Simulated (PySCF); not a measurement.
# CH3NO (formaldoxime): levels of theory compared

Aim: a comparison of 6 runs (HF/STO-3G, HF/3-21G, PBE0/6-31G, B3LYP/6-31G*, MP2/6-31G**, MP2/aug-cc-pVDZ) of CH3NO (formaldoxime). Input form: a Python script.

The calculation is run with PySCF 2.14.0.

## 1. The system as given

The species is CH3NO (6 atoms), meant as a singlet with charge 0. SMILES: `C=NO`. The shape is that of a PBE0-D4/def2-TZVP optimisation. This is one conformer, not always the lowest.

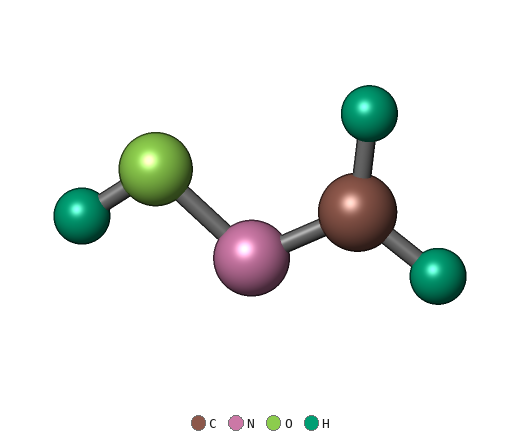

Viewed from a chosen angle; carbon brown, nitrogen pink, oxygen green, hydrogen teal.

## 2. Energy and gradient at HF/STO-3G (run 1)

Contents of run.py:

```python
import pyscf.grad
from pyscf import gto

mol = gto.M(
    atom=[
    ('C', (-0.641460, 0.275060, -0.529500)),
    ('N', (-0.060370, -0.588400, 0.185960)),
    ('O', (1.092090, -0.094130, 0.757850)),
    ('H', (-1.557810, -0.036720, -1.015390)),
    ('H', (-0.256650, 1.285210, -0.662960)),
    ('H', (1.424190, -0.841030, 1.264030)),
],
    verbose=4,
    basis='sto-3g',
    max_memory=1860,
)

myscf = mol.RHF()
myscf.conv_tol = 1e-10
myscf.kernel()
if not myscf.converged:
    myscf = myscf.newton().run(myscf.mo_coeff, myscf.mo_occ)

energy = myscf.e_tot
print('E = %.10f Eh' % energy)
grad = myscf.Gradients().kernel()
dip = myscf.dip_moment()
pop, q = myscf.mulliken_pop()
```

The run is started by

```bash
OMP_NUM_THREADS=1 python run.py
```

Output:

```text
PySCF version 2.14.0

[... 60 lines left out ...]
converged SCF energy = -166.649149202899
[... 13 lines left out ...]
Dipole moment(X, Y, Z, Debye):  0.09472,  0.08816,  0.02876
[... 25 lines left out ...]
charge of    5H =      0.22414
```

Run time: 0.7 s. Hardware: 1 thread of Arm Neoverse V2, shared host; peak memory 0.12 GiB.

## 3. Energy and forces at HF/3-21G (run 2)

Contents of calc.py:

```python
from pyscf import gto, scf

mol = gto.M(
    atom='''
C       -0.641460       0.275060      -0.529500
N       -0.060370      -0.588400       0.185960
O        1.092090      -0.094130       0.757850
H       -1.557810      -0.036720      -1.015390
H       -0.256650       1.285210      -0.662960
H        1.424190      -0.841030       1.264030
''',
    max_memory=1860,
    verbose=4,
    basis='3-21g',
)

myscf = scf.RHF(mol)
myscf.conv_tol = 1e-10
myscf.kernel()
if not myscf.converged:
    myscf = myscf.newton().run(myscf.mo_coeff, myscf.mo_occ)

e_final = myscf.e_tot
print('E(%s) = %.9f' % ('HF', e_final))
grad = myscf.nuc_grad_method().kernel()
dip = myscf.dip_moment()
pop, q = myscf.mulliken_pop()
```

The run is started by

```bash
OMP_NUM_THREADS=1 python calc.py
```

Output:

```text
PySCF version 2.14.0

[... 62 lines left out ...]
converged SCF energy = -167.893940712648
[... 13 lines left out ...]
Dipole moment(X, Y, Z, Debye): -0.28876,  0.04005, -0.20620
[... 40 lines left out ...]
charge of    5H =      0.41632
```

Run time: 0.74 s. Hardware: 1 thread of Arm Neoverse V2, shared host; peak memory 0.12 GiB.

Run 3 isn't shown in full; the table further down has it.

## 4. Energy and forces at B3LYP/6-31G(d) (Cartesian functions) (run 4)

Contents of calc.py:

```python
import pyscf.grad
from pyscf import gto, dft

mol = gto.M(
    atom='''
C       -0.641460       0.275060      -0.529500
N       -0.060370      -0.588400       0.185960
O        1.092090      -0.094130       0.757850
H       -1.557810      -0.036720      -1.015390
H       -0.256650       1.285210      -0.662960
H        1.424190      -0.841030       1.264030
''',
    verbose=4,
    charge=0,
    basis='6-31g*',
    cart=True,
    max_memory=1860,
)

myscf = dft.RKS(mol, xc='b3lyp')
myscf.conv_tol = 1e-10
myscf.grids.level = 5
myscf.kernel()
if not myscf.converged:
    myscf = myscf.newton().run(myscf.mo_coeff, myscf.mo_occ)

etot = myscf.e_tot
print('E = %.10f Eh' % etot)
grad = myscf.Gradients().kernel()
myscf.analyze()
```

The run is started by

```bash
OMP_NUM_THREADS=1 python calc.py
```

Output:

```text
PySCF version 2.14.0

[... 91 lines left out ...]
Total Energy =                        -169.807702990100296
[... 8 lines left out ...]
MO #2   energy= -14.3894178893584  occ= 2
[... 6 lines left out ...]
MO #9   energy= -0.419140434648633 occ= 2
[... 6 lines left out ...]
MO #16  energy= 0.147520782079082  occ= 0
[... 6 lines left out ...]
MO #23  energy= 0.723633146585959  occ= 0
[... 6 lines left out ...]
MO #30  energy= 0.96848126573687   occ= 0
[... 6 lines left out ...]
MO #37  energy= 1.70837877984199   occ= 0
[... 6 lines left out ...]
MO #44  energy= 2.46902433386923   occ= 0
[... 6 lines left out ...]
MO #51  energy= 4.11990777871528   occ= 0
[... 60 lines left out ...]
Dipole moment(X, Y, Z, Debye): -0.00625,  0.02260, -0.01280
```

It took 8.1 s on 1 thread of Arm Neoverse V2, shared host; peak memory 0.53 GiB.

Run 5 isn't shown in full; the table further down has it.

## 5. Energy and forces at MP2/aug-cc-pVDZ (run 6)

Contents of calc.py:

```python
# formaldoxime
import pyscf.grad
from pyscf import gto, mp

mol = gto.M(
    atom=[
    ('C', (-0.641460, 0.275060, -0.529500)),
    ('N', (-0.060370, -0.588400, 0.185960)),
    ('O', (1.092090, -0.094130, 0.757850)),
    ('H', (-1.557810, -0.036720, -1.015390)),
    ('H', (-0.256650, 1.285210, -0.662960)),
    ('H', (1.424190, -0.841030, 1.264030)),
],
    basis='aug-cc-pvdz',
    max_memory=1860,
    verbose=4,
)

mf = mol.RHF()
mf.conv_tol = 1e-10
mf.kernel()
if not mf.converged:
    mf = mf.newton().run(mf.mo_coeff, mf.mo_occ)

pt = mp.MP2(mf, frozen=3).run()
e_final = pt.e_tot
print('Final energy', e_final)
grad = pt.Gradients().kernel()
dip = mf.dip_moment()
pop, q = mf.mulliken_pop()
```

The run is started by

```bash
OMP_NUM_THREADS=1 python calc.py
```

Output:

```text
PySCF version 2.14.0

[... 64 lines left out ...]
converged SCF energy = -168.875260760363
[... 8 lines left out ...]
Final energy -169.38872481586276
[... 9 lines left out ...]
Dipole moment(X, Y, Z, Debye): -0.32842,  0.30555, -0.33431
[... 103 lines left out ...]
charge of    5H =      0.18324
```

It took 9.3 s on 1 thread of Arm Neoverse V2, shared host; peak memory 0.78 GiB.

## 6. All runs side by side

```csv
run,level,integration grid,Cartesian functions,energy (Eh),dipole moment (D) of the reference,HOMO energy (eV),LUMO energy (eV),wall time
1,HF/STO-3G,–,no,-166.649149,0.13,-8.95,8.13,0.7 s
2,HF/3-21G,–,no,-167.893941,0.36,-10.79,4.72,0.74 s
3,PBE0/6-31G,5,no,-169.553057,0.12,-7.66,0.08,5.1 s
4,B3LYP/6-31G* (Cartesian functions),5,yes,-169.807703,0.03,-7.18,0.07,8.1 s
5,MP2/6-31G** (spherical functions),–,no,-169.328886,0.45,-10.83,4.58,2.4 s
6,MP2/aug-cc-pVDZ,–,no,-169.388725,0.56,-11.03,1.04,9.3 s
```

## 7. Results

| quantity | value |
| --- | --- |
| run 6: total energy | -169.38872 Eh |
| run 6: dipole moment (Hartree–Fock density) | 0.56 D |
| run 6: HOMO energy (Hartree–Fock orbitals) | -11.03 eV |
| run 6: LUMO energy (Hartree–Fock orbitals) | 1.04 eV |
| run 6: HOMO–LUMO gap (Hartree–Fock orbitals) | 12.07 eV |
| run 6: correlation energy (3 core orbitals frozen) | -513.5 mEh |
| run 6: largest force on an atom | 1.871 eV/Å |

What this shows: Over runs 1, 2, 3, 4 the dipole moment (its size) runs from 0.03 D (B3LYP/6-31G*) to 0.36 D (HF/3-21G). The two ends differ in method and basis. Over runs 1, 2, 3, 4 the HOMO–LUMO gap runs from 7.24 eV (B3LYP/6-31G*) to 17.08 eV (HF/STO-3G). Totals of different functionals can't be ranked against each other. In run 1 the basis is minimal, so the values are rough. All runs together took 26 s, the longest 9.3 s.
